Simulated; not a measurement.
Run report: Ga2AsP, single-point calculation

System: Ga2AsP (8 atoms in the cell).
Method: DFT, r2SCAN, plane waves, PAW.

The structure was built on a prototype by a generator; it need not be a known phase. The run did not end well. The geometry comes from this level: r2SCAN.

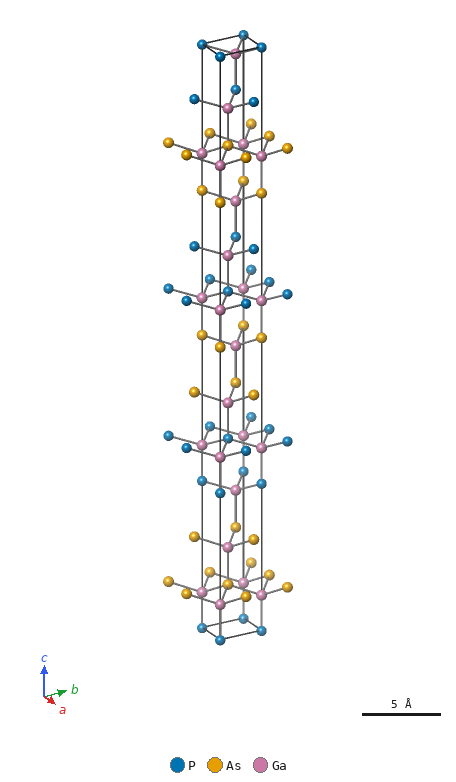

Figure 1. The structure (ball-and-stick view of the cell 3 times as large as that of the calculation, set on its symmetry axes, seen slightly off an axis; bonded neighbours outside the cell are drawn too). An atom can appear more than once, as a periodic image.

Input file:
```yaml
crystal:
  lattice:
    - [1.9657191453, 1.1349084777, 12.832960598]
    - [-1.9657191453, 1.1349084777, 12.832960598]
    - [0.0, -2.2698169554, 12.832960598]
  atoms:
    - { symbol: P, position: [0.0011311068, 0.0011311068, 0.0011311068] }
    - { symbol: P, position: [0.7489261682, 0.7489261682, 0.7489261682] }
    - { symbol: As, position: [0.4988528919, 0.4988528919, 0.4988528919] }
    - { symbol: As, position: [0.2510575426, 0.2510575426, 0.2510575426] }
    - { symbol: Ga, position: [0.6874755047, 0.6874755047, 0.6874755047] }
    - { symbol: Ga, position: [0.4351848427, 0.4351848427, 0.4351848427] }
    - { symbol: Ga, position: [0.1875436202, 0.1875436202, 0.1875436202] }
    - { symbol: Ga, position: [0.939828323, 0.939828323, 0.939828323] }
kpoints:
  mp_grid: { grid: [6, 6, 6] }
hamiltonian:
  xc: r2scan
scf:
  occupations: { method: fixed }
dielectric: {}
```

Run as:
```bash
dft run input.yaml --threads 4 --pin off --max-ram 6451MiB --backend cpu --events-out ev --progress --plain --runs-dir out
```

Output:
```
Engine: dft, aarch64-unknown-linux-gnu
Pseudopotentials: kind: paw
Pseudopotential: P, paw, valence charge 5, recommended cutoff 500 eV (meta_gga), P.paw
Pseudopotential: As, paw, valence charge 15, recommended cutoff 500 eV (meta_gga), As.paw
Pseudopotential: Ga, paw, valence charge 13, recommended cutoff 500 eV (meta_gga), Ga.paw
Functional definition: r2SCAN
  parameter k0 = 0.174
  parameter k1 = 0.065
  parameter a1 = 4.9479
  exchange = r2scan_x(k0 = k0, k1 = k1, a1 = a1)
  correlation = r2scan_c
Crystal: 8 atoms, lattice volume = 171.775 Å³
Basis set: ecut = 500 eV, 4337 PW (Γ), exchange–correlation on 384×384×384 points (64 copies of the dense FFT grid, shifted against one another)
Bands: 56, of which v1, the nominal top of the filled ones, is band 46 counted from 1 (45 counted from 0)
Symmetry: 6 space group operations
k-points: 68 of 216 (irreducible under 2 space group operations, time reversal used)
Non-local potential: P, projectors of the file, l = 0: 2, l = 1: 2, l = 2: 2
Non-local potential: As, projectors of the file, l = 0: 2, l = 1: 2, l = 2: 3, l = 3: 1
Non-local potential: Ga, projectors of the file, l = 0: 2, l = 1: 2, l = 2: 3, l = 3: 1
PAW form: soft (Blöchl's): semilocal exchange-correlation on the pseudo side does not see the compensation charge
PAW frozen core: P, regenerated for the run's functional (the file was generated under x = pbe(κ = 0.804, μ = 0.2195149727645171), c = pbe(β = 0.06672455060314922))
PAW frozen core: As, regenerated for the run's functional (the file was generated under x = pbe(κ = 0.804, μ = 0.2195149727645171), c = pbe(β = 0.06672455060314922))
PAW frozen core: Ga, regenerated for the run's functional (the file was generated under x = pbe(κ = 0.804, μ = 0.2195149727645171), c = pbe(β = 0.06672455060314922))
PAW one-centre angular grid: P, 302 points (default); XC on 160 Gauss nodes
PAW one-centre angular grid: As, 590 points (default); XC on 160 Gauss nodes
PAW one-centre angular grid: Ga, 590 points (default); XC on 160 Gauss nodes
Initial density: superposition of atomic densities (neutral atoms: chi_scale 0, normalization atom), corrected by the library's trained network
Initial wavefunctions: pseudopotential atomic-orbital guess
Functional: x = r2scan, c = r2scan; τ floored in thin density (d = 2e-4 eV/Å³)
SCF iter   1: F=—  HF=-26412.342629 eV  |F-HF|=—  |Δ(HF+E_count)|=         —  Δρ=8.51e-3  dr2=8.14e-2  dr2_τ=2.27e-2  ethr=1.77e-3  ⟨swp⟩=5.0  Hψ=12528  notcnv=0  defer=479
preconditioner: auto → Resta (q_TF=auto, 2.459 Å⁻¹)  ε∞=3.5  [insulator: Δε(μ)=1.481 eV  Ē_g=15.082 eV  n_scr=46 (ndim 8)  ℏωp=24.0 eV  f_vac=0.043  ε∞_Penn≈3.5]
SCF iter   2: F=—  HF=-26412.375040 eV  |F-HF|=—  |Δ(HF+E_count)|=   3.24e-2  Δρ=2.06e-3  dr2=5.31e-3  dr2_τ=3.27e-4  ethr=8.85e-5  ⟨swp⟩=3.0  Hψ=7826  notcnv=0  defer=544
SCF iter   3: F=—  HF=-26412.373422 eV  |F-HF|=—  |Δ(HF+E_count)|=   1.62e-3  Δρ=1.88e-3  dr2=2.77e-3  dr2_τ=3.03e-5  ethr=5.77e-6  ⟨swp⟩=2.0  Hψ=6142  notcnv=0  defer=544
SCF iter   4: F=—  HF=-26412.373817 eV  |F-HF|=—  |Δ(HF+E_count)|=   3.94e-4  Δρ=2.85e-4  dr2=2.31e-4  dr2_τ=3.40e-6  ethr=3.01e-6  ⟨swp⟩=2.0  Hψ=4578  notcnv=0  defer=544
SCF iter   5: F=—  HF=-26412.373796 eV  |F-HF|=—  |Δ(HF+E_count)|=   2.09e-5  Δρ=9.39e-5  dr2=1.65e-5  dr2_τ=6.14e-7  ethr=2.51e-7  ⟨swp⟩=2.0  Hψ=6690  notcnv=0  defer=544
SCF iter   6: F=—  HF=-26412.373801 eV  |F-HF|=—  |Δ(HF+E_count)|=   5.03e-6  Δρ=3.80e-5  dr2=3.54e-6  dr2_τ=1.03e-7  ethr=1.79e-8  ⟨swp⟩=2.3  Hψ=6515  notcnv=0  defer=544
SCF iter   7: F=—  HF=-26412.373736 eV  |F-HF|=—  |Δ(HF+E_count)|=   6.46e-5  Δρ=8.55e-6  dr2=2.41e-7  dr2_τ=2.45e-9  ethr=3.85e-9  ⟨swp⟩=2.0  Hψ=5322  notcnv=0  defer=543
SCF iter   8: F=—  HF=-26412.373736 eV  |F-HF|=—  |Δ(HF+E_count)|=   8.69e-9  Δρ=4.78e-6  dr2=4.13e-8  dr2_τ=9.33e-10  ethr=2.62e-10  ⟨swp⟩=2.1  Hψ=6012  notcnv=0  defer=543
SCF iter   9: F=—  HF=-26412.373736 eV  |F-HF|=—  |Δ(HF+E_count)|=   1.30e-8  Δρ=1.23e-6  dr2=3.65e-9  dr2_τ=1.08e-10  ethr=4.49e-11  ⟨swp⟩=2.0  Hψ=6686  notcnv=0  defer=543
SCF iter  10: F=—  HF=-26412.373736 eV  |F-HF|=—  |Δ(HF+E_count)|=  8.40e-10  Δρ=4.58e-7  dr2=8.32e-10  dr2_τ=8.44e-12  ethr=3.97e-12  ⟨swp⟩=2.1  Hψ=6500  notcnv=0  defer=543
SCF iter  11: F=—  HF=-26412.373736 eV  |F-HF|=—  |Δ(HF+E_count)|=  7.28e-11  Δρ=2.32e-7  dr2=1.10e-10  dr2_τ=1.35e-12  ethr=1.00e-12  ⟨swp⟩=2.1  Hψ=5928  notcnv=0  defer=543
SCF iter  12: F=-26412.373736 eV  HF=-26412.373736 eV  |F-HF|=1.46e-11  |Δ(HF+E_count)|=  1.46e-11  Δρ=7.27e-8  dr2=1.05e-11  dr2_τ=4.61e-13  ethr=1.00e-12  ⟨swp⟩=11.6  Hψ=16540  notcnv=0
SCF 1 converged in 12 iterations: F = -26412.373736 eV  dr2 = 1.05e-11
  greatest PAW one-centre occupation: 0.999 electrons in one spin orbital (limit 2), on the As atom at site 2 (counted from 0), in its partial waves of l = 2
```

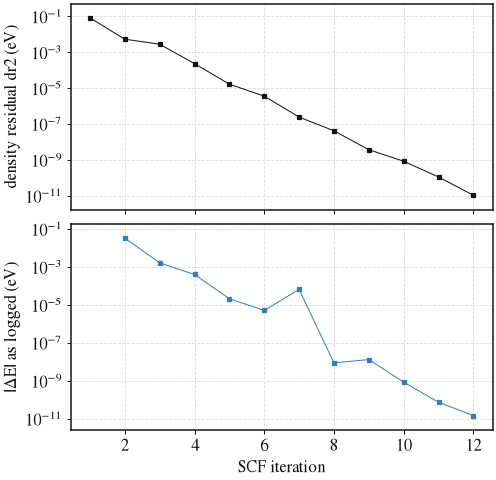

Figure 2. Convergence of the self-consistent field: density residual dr2 and size of the energy change against the SCF iteration. The run ended after 12 iterations.

```
NSCF: frozen V_eff on 2 k-points
NSCF: frozen V_eff on 2 k-points
NSCF: frozen V_eff on 1 k-points
DFPT response loops at Γ: preconditioner auto → Resta (q_TF=auto, 2.459 Å⁻¹)  ε∞=6.4 (no band partly filled); β = 1.00, the filter's whole step (`scf.mixing.beta` (0.50) is not read by the response loops at its default; to damp them type it under 1.00, their step now; it binds the ground state too); Broyden in place of MSR1
WARN: field response: the 6×6×6 k-mesh looks too coarse for the field response at k = (0.0000, 0.0000, 0.0000), direct gap 1.451 eV: take ε∞, Z* and everything formed from them as unconverged in the mesh. The response there varies over an interband length of 2.62 Å as this mesh's differences read it, which a coarse mesh reads short; the mesh's real-space period, 23.6 Å, is under 14 times that, 36.7 Å: for the points inside a basis there was no room: the run's memory limit does not hold the making of the basis; else type a denser kpoints.mp_grid, and compare
```

What the run reported:

| quantity | value |
| --- | --- |
| outcome | stopped at the time limit |
| space group (tolerance 0.01 Å) | R3m (160) |
| hardware | 4 threads of Arm Neoverse V1, 24 GiB of memory available, shared host |
| wall time | 4.6 min (CPU time 18 min) |
| peak memory | 5.8 GiB |

The run was cut off by its time limit, so the output is incomplete. Notes on the run: the k-point mesh is coarse for the field response.
